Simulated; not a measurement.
Run report: Ge₄H, single-point calculation

The run: single-point calculation of Ge₄H (slab, 10 atoms in the cell). Method and program: DFT PBE+D3(BJ), scalar-relativistic, plane waves, PAW, PAW set soft_1, no spin polarisation.

Figures and captions count atoms from 1; the log counts them from 0 in places.

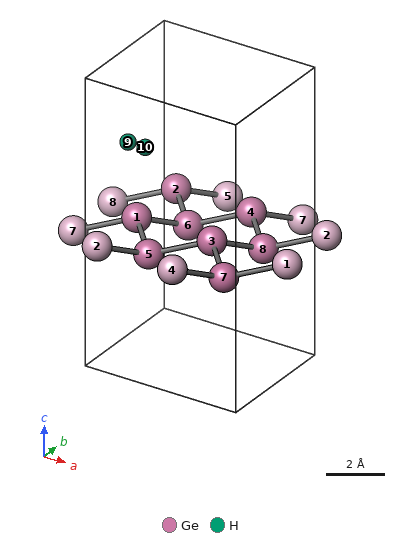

**Figure 1.** The structure (ball-and-stick view of the cell of the calculation, with the vacuum cut short, seen slightly off an axis; neighbours outside the cell are drawn fainter; atoms are numbered from 1 in the order of the input). An atom can appear more than once, as a periodic image.

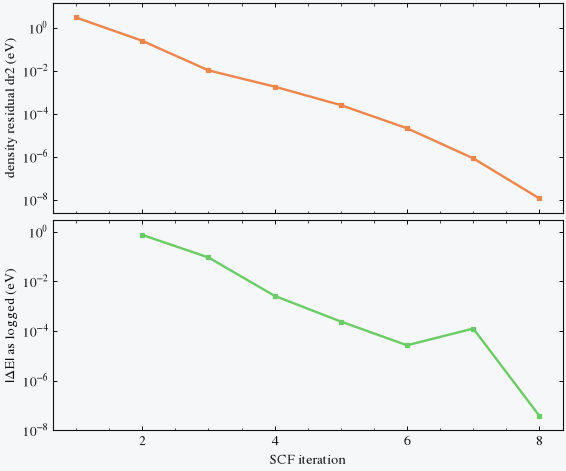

**Figure 2.** Convergence of the self-consistent field: density residual dr2 and size of the energy change against the SCF iteration. The residual falls at every step.

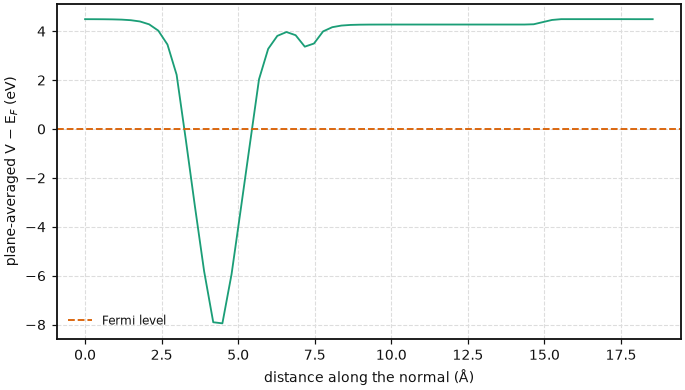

**Figure 3.** Plane average of the electrostatic potential energy of an electron across the cell, from the Fermi level. The vacuum level lies 4.27 eV above the Fermi level on the upper side and 4.49 eV on the lower.

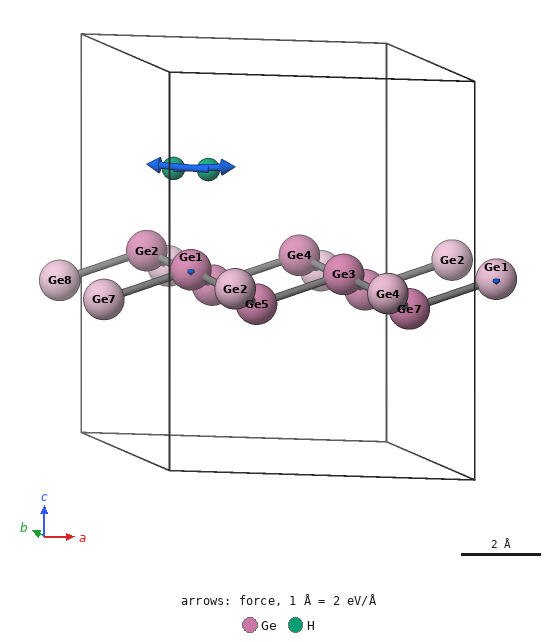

**Figure 4.** Forces on the atoms as blue arrows (ball-and-stick view of the cell of the calculation, with the vacuum cut short, seen slightly off an axis; neighbours outside the cell are drawn fainter; atoms are numbered from 1 in the order of the input); the smallest are left out. The largest act on H9, H10 (3.30 eV/Å). The geometry is not a stationary point of this energy.

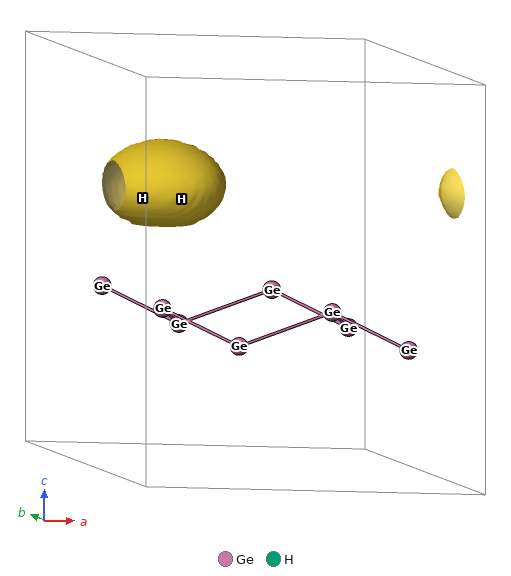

**Figure 5.** Isosurface of the ELF at 0.9 (yellow), seen slightly off an axis. Core shells and regions of very low density are left out. Sticks mark near contacts. Ge–Ge (2.42 Å): the ELF peaks at about 0.75 between the atoms, as expected for localised, shared-pair bonding. Core electrons are frozen (PAW), so the fields are smoothed inside the atomic spheres.

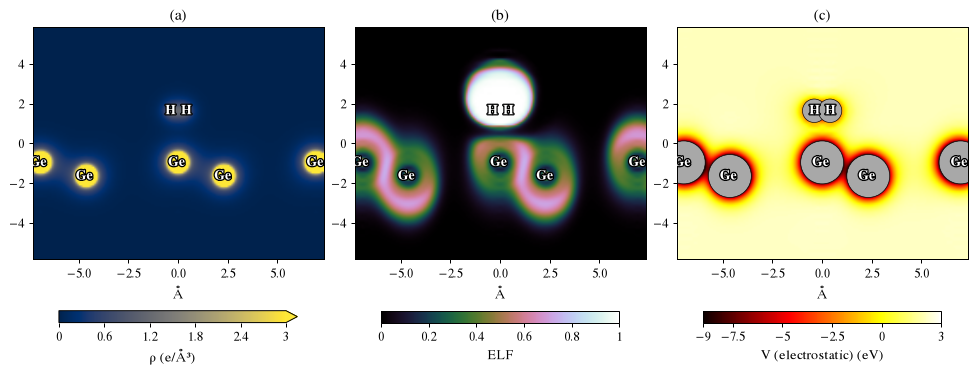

**Figure 6.** (a) valence charge density (pseudo); (b) electron localisation function; (c) electrostatic potential energy of an electron on the (110) plane of the calculation cell, a cut from vacuum to vacuum. Grey discs, where drawn, cover atomic cores. The density dies away to nearly zero in the vacuum. The strong features right at Ge lie inside the PAW spheres (semicore, d or f shells) and say nothing about bonding.

These pictures come from the run below.

## The input
```yaml
crystal:
  lattice:
    - [8.0453790286, 0.0, 0.0]
    - [-4.0226895143, 6.9675026219, 0.0]
    - [0.0, 0.0, 18.6842610465]
  atoms:
    - { symbol: Ge, position: [0.1666666667, 0.3333333333, 0.2507062514] }
    - { symbol: Ge, position: [0.1666666667, 0.8333333333, 0.2507062514] }
    - { symbol: Ge, position: [0.6666666667, 0.3333333333, 0.2507062514] }
    - { symbol: Ge, position: [0.6666666667, 0.8333333333, 0.2507062514] }
    - { symbol: Ge, position: [0.3333333333, 0.1666666667, 0.2140839282] }
    - { symbol: Ge, position: [0.3333333333, 0.6666666667, 0.2140839282] }
    - { symbol: Ge, position: [0.8333333333, 0.1666666667, 0.2140839282] }
    - { symbol: Ge, position: [0.8333333333, 0.6666666667, 0.2140839282] }
    - { symbol: H, position: [0.1095531362, 0.3333333333, 0.3898608047] }
    - { symbol: H, position: [0.2237801971, 0.3333333333, 0.3898608047] }
basis:
  ecutwfc: 420
kpoints:
  mp_grid: { grid: [6, 6, 1] }
hamiltonian:
  xc: pbe
  pseudopotentials: { kind: paw, paw: { folder: soft_1 } }
  dispersion: d3bj
scf:
  occupations: { method: gaussian, width: 0.1 }
output:
  forces: true
  eigenvalues: true
  write_density: true
  write_potential: true
  elf: true
  volumetric_format: npy
efield:
  axis: 3
  dipole_correction: true
  ramp_width: 0.04
```

Launch command:
```bash
dft run input.yaml --threads 2 --pin off --max-ram 6144MiB --backend cpu --events-out ev --progress --plain --runs-dir out
```

## Output
```
Engine: dft, aarch64-unknown-linux-gnu
Pseudopotentials: kind: paw
Pseudopotential: Ge, paw, valence charge 14, recommended cutoff 420 eV (normal), [file]
Pseudopotential: H, paw, valence charge 1, recommended cutoff 420 eV (normal), [file]
Functional definition: PBE
  parameter kappa = 0.804
  parameter beta = 0.06672455060314922
  exchange = pbe_x(kappa = kappa, mu = beta*pi^2/3)
  correlation = pbe_c(beta = beta)
Crystal: 10 atoms, lattice volume = 1047.369 Å³
Basis set: ecut = 420 eV, 20493 PW (Γ), exchange–correlation on 108×108×250 points (8 copies of the dense FFT grid, shifted against one another)
Bands: 69, of which v1, the nominal top of the filled ones, is band 57 counted from 1 (56 counted from 0)
Symmetry: 2 space group operations
Space group: Cm (ITA 8), of the structure as read, at distance tolerance 1.0e-4 Å
k-points: 13 of 36 (time reversal used)
Non-local potential: Ge, projectors of the file, l = 0: 2, l = 1: 2, l = 2: 3, l = 3: 1
Non-local potential: H, projectors of the file, l = 0: 2, l = 1: 1
PAW form: soft (Blöchl's): semilocal exchange-correlation on the pseudo side does not see the compensation charge
PAW one-centre angular grid: Ge, 590 points (default); XC on 64 Gauss nodes
PAW one-centre angular grid: H, 110 points (default); XC on 64 Gauss nodes
Initial wavefunctions: pseudopotential atomic-orbital guess
Functional: x = pbe(κ = 0.804, μ = 0.2195149727645171), c = pbe(β = 0.06672455060314922)
iter 1 solved again at ethr=2.61e-3 eV; its pass at ethr=3.10e-3 eV (dr2=2.97e0 eV) is discarded
SCF iter   1: F=—  HF=-34389.513058 eV  |F-HF|=—  |Δ(HF+E_count)|=         —  Δρ=1.65e-2  dr2=3.00e0  ethr=2.61e-3  p=0.000 e·Å  D=4.72e-7 V/Å  ΔV_dip=-0.00 eV  dr2_dipole=1.01e-3  V_vac-E_F(+/−)=5.54/5.54 eV  ⟨swp⟩=1.3  Hψ=4897  notcnv=0
efield: sawtooth ramp at fractional position 0.7820 (placed from the atoms, in the widest stretch of the axis that holds none; the zero of the levels goes with the place), width 0.0400; the density the first Hamiltonian is built on has a dipole p = 0.000 e·Å; the dipole correction subtracts the counter field D = 4.72e-7 V/Å, which shifts the + side's vacuum level by -0.00 eV against the − side's; the planar-averaged density in the ramp window peaks in size at 4.0e-7 e/Å³
preconditioner: auto → LDOS  [metal: Δε(μ)=0.057 eV  Ē_g=8.057 eV  σ=0.100 eV  W_gap=0.31  n_scr=124 (ndim 8)  ℏωp=6.7 eV  f_vac=0.709  D(μ)=1.16/eV (n_scr^D=2)  β→1.0]
SCF iter   2: F=—  HF=-34388.773180 eV  |F-HF|=—  |Δ(HF+E_count)|=   7.40e-1  Δρ=4.11e-3  dr2=2.47e-1  ethr=2.61e-3  p=0.096 e·Å  D=1.66e-2 V/Å  ΔV_dip=-0.31 eV  dr2_dipole=6.68e-4  V_vac-E_F(+/−)=3.99/4.30 eV  ⟨swp⟩=3.5  Hψ=2257  notcnv=0  defer=63
SCF iter   3: F=—  HF=-34388.681638 eV  |F-HF|=—  |Δ(HF+E_count)|=   9.15e-2  Δρ=7.80e-4  dr2=1.04e-2  ethr=2.17e-4  p=0.057 e·Å  D=9.81e-3 V/Å  ΔV_dip=-0.18 eV  dr2_dipole=4.60e-4  V_vac-E_F(+/−)=4.33/4.52 eV  ⟨swp⟩=3.0  Hψ=1286  notcnv=0  defer=68
SCF iter   4: F=—  HF=-34388.679049 eV  |F-HF|=—  |Δ(HF+E_count)|=   2.59e-3  Δρ=1.95e-4  dr2=1.82e-3  ethr=9.16e-6  p=0.077 e·Å  D=1.33e-2 V/Å  ΔV_dip=-0.25 eV  dr2_dipole=3.06e-4  V_vac-E_F(+/−)=4.27/4.52 eV  ⟨swp⟩=2.0  Hψ=1134  notcnv=0  defer=68
SCF iter   5: F=—  HF=-34388.678810 eV  |F-HF|=—  |Δ(HF+E_count)|=   2.39e-4  Δρ=7.81e-5  dr2=2.51e-4  ethr=1.60e-6  p=0.065 e·Å  D=1.12e-2 V/Å  ΔV_dip=-0.21 eV  dr2_dipole=4.00e-5  V_vac-E_F(+/−)=4.28/4.49 eV  ⟨swp⟩=2.0  Hψ=954  notcnv=0  defer=68
SCF iter   6: F=—  HF=-34388.678783 eV  |F-HF|=—  |Δ(HF+E_count)|=   2.64e-5  Δρ=2.48e-5  dr2=2.10e-5  ethr=2.20e-7  p=0.067 e·Å  D=1.16e-2 V/Å  ΔV_dip=-0.22 eV  dr2_dipole=3.19e-6  V_vac-E_F(+/−)=4.28/4.49 eV  ⟨swp⟩=2.0  Hψ=940  notcnv=0  defer=68
SCF iter   7: F=—  HF=-34388.678658 eV  |F-HF|=—  |Δ(HF+E_count)|=   1.25e-4  Δρ=5.50e-6  dr2=8.43e-7  ethr=1.84e-8  p=0.068 e·Å  D=1.17e-2 V/Å  ΔV_dip=-0.22 eV  dr2_dipole=8.24e-8  V_vac-E_F(+/−)=4.27/4.49 eV  ⟨swp⟩=3.0  Hψ=1562  notcnv=0  defer=68
SCF iter   8: F=-34388.678658 eV  HF=-34388.678658 eV  |F-HF|=2.73e-8  |Δ(HF+E_count)|=   3.77e-8  Δρ=1.08e-6  dr2=1.14e-8  ethr=8.77e-11  p=0.068 e·Å  D=1.17e-2 V/Å  ΔV_dip=-0.22 eV  dr2_dipole=2.39e-10  V_vac-E_F(+/−)=4.27/4.49 eV  ⟨swp⟩=20.8  Hψ=8056  notcnv=0
SCF 1 converged in 8 iterations: F = -34388.678658 eV  dr2 = 1.14e-8
  greatest PAW one-centre occupation: 0.998 electrons in one spin orbital (limit 2), on the Ge atom at site 3 (counted from 0), in its partial waves of l = 2
WARN: The output density's exchange-correlation potential varies sharply where the density is thin. Do not read a vacuum level from v_tot or v_xc, or from such a field of the output density. On a cell that repeats whose density bears no net charge and no dipole along the vacuum's axis use v_es (v_loc + v_h of the components); under efield.dipole_correction with no amplitude use v_es + v_field, which holds any external_charges[].barrier, or the levels of the report's work_function block, which leave it out; under a non-zero efield.amplitude the vacuum is tilted and has no level; on a cell that repeats and bears such a dipole with no correction it is tilted too, and efield.dipole_correction with no amplitude gives each side of its ramp a level where efield: is served; in a cell that repeats whose density bears a net charge (total_charge, or a fill off its count) it is curved and has none; of a slab under crystal.periodic whose density bears no net charge use v_es, which has a level on each side, short of where the two are joined; of another it falls or rises all the way out and has none; of a slab beside external_charges read slab_vacuum_level instead, which it has where they leave it neutral. The grid or the basis barely resolves most such structure, and the values can differ between equally converged runs; as a rule a tighter scf.convergence.dr2_threshold does not remove it. Where the density itself ripples (under the LDA too) a higher basis.ecutwfc lessens it. The files hold the spikes' plane waves up to the density's cutoff. Files: v_tot_of_output_density and the like, and their columns of v_z.tsv (output.write_potential); v_xc_of_output_density and the like, and their columns of v_comp_z.tsv (output.write_potential_components). Measured: with its Gaussian average of σ = 0.25 Å subtracted twice, the exchange-correlation potential is over 0.1 eV at 319 of the grid points where the equally averaged density (valence and model cores) is under 1e-3 e/Å³, and 0.359 eV at the most among them, at an averaged density of 9.8e-4 e/Å³. The input density's (outcome.potential() and, of a run that writes arrays, v_tot and v_xc) is over 0.1 eV, so measured, at 317 points of its own thin density, 0.360 eV at the most. See output.write_potential in the manual, Limitations
SCF converged after 8 iterations
Free energy (F): -34388.678658 eV
Harris-Foulkes:  -34388.678658 eV  (|F-HF|=2.73e-8)
Internal energy: -34388.672868 eV  (E = F + TS)
E sigma→0 (E₀):  -34388.675763 eV
Entropy (-TS):   -0.005789 eV (-0.579 meV/atom)
Fermi energy:    -2.141553 eV
Dipole field:    D = 0.011742 V/Å  (p = 0.067964 e·Å, saw-weighted, corrected)
Work function:   Φ+ = 4.2747 eV   Φ− = 4.4940 eV
Levels:          The Fermi level and band energies are counted from a zero that moves with the ramp; work functions are not
--- Per-component energies (eV) ---
  E_band       = -2364.589444
  E_kinetic    = 756.623482
  E_local      = -68070.758211  (includes V_loc(G=0)·N_el)
  E_nonlocal   = 1729.134323
  E_hartree    = 33028.602056
  E_xc         = -585.117236
  E_vxc        = -534.590792  (∫ρ·V_xc dr)
  E_paw        = -16091.138379  (= ΣΔE_a)
  E_vpaw       = -2303.866568  (= ΣTr[D̂ρ^β])
  E_aug_tail   = -0.001699  (compensation charges beyond the density's cutoff)
  E_efield     = 0.000399  (sawtooth field / dipole correction)
  E_vefield    = 1.671856  (∫n·V_field dr)
  E_ewald      = 14845.319438
  E_disp       = -1.337042  (pairwise vdW)
  E_smearing   = -0.005789  (= −TS)
  E_closure    = 0.000000  (closes the sum)
  Σ components = -34388.678658   (vs F -34388.678658, Δ=0.00e0)
--- Forces (eV/Å), atoms counted from 1 ---
  atom   1  Ge     0.00000000     0.00982298    -0.29711743
  atom   2  Ge     0.00379817    -0.00066747     0.03724817
  atom   3  Ge     0.00000000    -0.00041863     0.04318980
  atom   4  Ge    -0.00379817    -0.00066747     0.03724817
  atom   5  Ge     0.02161854    -0.01355645    -0.06385993
  atom   6  Ge     0.00000000     0.02626618    -0.06369393
  atom   7  Ge    -0.02161854    -0.01355645    -0.06385993
  atom   8  Ge     0.00000000     0.00127935    -0.00005901
  atom   9  H      3.29511375    -0.00424984     0.18548203
  atom  10  H     -3.29511375    -0.00424984     0.18548203
  max |Σ_I F_I| component: 6.00e-5 eV/Å
--- Band table (eV; the first three rows and the last of 13) ---
  k-point 0: bands = ["-26.7150", "-26.7122", "-26.7109", "-26.6747", "-26.6713", "-26.6708", "-26.6647", "-26.6643", "-26.6597", "-26.6546", "-26.6543", "-26.6271", "-26.6271", "-26.6113", "-26.5883", "-26.5882", "-26.5683", "-26.5675", "-26.5672", "-26.5666", "-26.5283", "-26.4901", "-26.4896", "-26.4836", "-26.4734", "-26.4726", "-26.4695", "-26.4563", "-26.4499", "-26.4495", "-26.4200", "-26.4196", "-26.3928", "-26.3916", "-26.3715", "-26.3706", "-26.3680", "-26.3313", "-26.3306", "-26.3228", "-13.4801", "-11.4633", "-11.4089", "-11.4078", "-9.6376", "-9.5709", "-9.5683", "-8.0345", "-5.5739", "-4.1688", "-4.1624", "-4.1483", "-3.3419", "-3.3333", "-3.2164", "-2.6111", "-2.6075", "-1.5814", "-1.5209", "-1.4896", "-1.3853", "-0.5092", "-0.5050", "-0.4838", "0.3356", "1.5509", "1.7339", "1.8046", "1.9088"]
  k-point 1: bands = ["-26.7161", "-26.7128", "-26.7117", "-26.6806", "-26.6752", "-26.6716", "-26.6666", "-26.6628", "-26.6573", "-26.6549", "-26.6527", "-26.6288", "-26.6229", "-26.6085", "-26.5859", "-26.5852", "-26.5680", "-26.5673", "-26.5627", "-26.5602", "-26.5247", "-26.4902", "-26.4896", "-26.4837", "-26.4736", "-26.4730", "-26.4692", "-26.4600", "-26.4519", "-26.4509", "-26.4284", "-26.4282", "-26.3905", "-26.3893", "-26.3764", "-26.3735", "-26.3684", "-26.3321", "-26.3227", "-26.3176", "-13.4036", "-11.7511", "-11.4745", "-11.4431", "-9.5234", "-9.4708", "-9.1396", "-8.0208", "-5.6331", "-4.5629", "-4.5629", "-4.0879", "-3.5293", "-3.4640", "-3.2414", "-3.1403", "-2.7714", "-1.4466", "-1.3734", "-1.2123", "-0.7124", "-0.3668", "0.0185", "0.0335", "0.3660", "1.5567", "1.6276", "1.9836", "2.0531"]
  k-point 2: bands = ["-26.7186", "-26.7141", "-26.7131", "-26.6878", "-26.6799", "-26.6715", "-26.6708", "-26.6645", "-26.6579", "-26.6542", "-26.6454", "-26.6326", "-26.6153", "-26.6057", "-26.5817", "-26.5794", "-26.5690", "-26.5672", "-26.5508", "-26.5422", "-26.5145", "-26.4918", "-26.4917", "-26.4866", "-26.4781", "-26.4730", "-26.4664", "-26.4664", "-26.4551", "-26.4532", "-26.4431", "-26.4425", "-26.3999", "-26.3988", "-26.3741", "-26.3656", "-26.3642", "-26.3379", "-26.3122", "-26.3087", "-13.1759", "-12.3050", "-11.5365", "-11.5049", "-9.3262", "-9.2622", "-8.3073", "-7.8946", "-6.0510", "-5.1491", "-5.1479", "-4.2251", "-3.9197", "-3.8752", "-3.2144", "-3.1379", "-3.1059", "-1.2501", "-1.1856", "-0.7863", "-0.1296", "-0.0214", "0.3994", "1.1871", "1.2633", "1.5570", "1.8620", "2.2040", "2.4082"]
  k-point 12: bands = ["-26.7211", "-26.7146", "-26.7127", "-26.6904", "-26.6798", "-26.6753", "-26.6719", "-26.6645", "-26.6601", "-26.6505", "-26.6421", "-26.6355", "-26.6125", "-26.6067", "-26.5828", "-26.5722", "-26.5673", "-26.5635", "-26.5497", "-26.5288", "-26.5065", "-26.4967", "-26.4934", "-26.4899", "-26.4844", "-26.4716", "-26.4666", "-26.4627", "-26.4593", "-26.4535", "-26.4524", "-26.4450", "-26.4190", "-26.3903", "-26.3756", "-26.3690", "-26.3532", "-26.3365", "-26.3190", "-26.2992", "-12.9510", "-12.5117", "-12.0853", "-10.9912", "-9.8450", "-8.5122", "-8.0787", "-7.5926", "-6.6078", "-5.7107", "-4.8146", "-4.2913", "-4.1424", "-3.9336", "-3.6357", "-3.5981", "-2.6572", "-1.6464", "-0.5890", "-0.2981", "0.1805", "0.3363", "0.4844", "1.2019", "1.4359", "1.9671", "2.2443", "2.3974", "2.5682"]
```

## Key numbers

- outcome: converged
- electrons treated: 114
- free energy: −34388.6787 eV
- work function, top face: 4.27 eV
- work function, bottom face: 4.49 eV
- Fermi energy: −2.142 eV
- gap on the k-point mesh: 0.06 eV
- work function (upper face): 4.27 eV
- largest force (length of the vector): 3.300 eV/Å
- hardware: 2 threads of Arm Neoverse N1, 98 GiB of memory available, shared host
- wall time: 93 s (CPU time 3.1 min)
- peak memory: 1.5 GiB

## Remarks

The program warns: the exchange-correlation potential is rough where the density is thin.
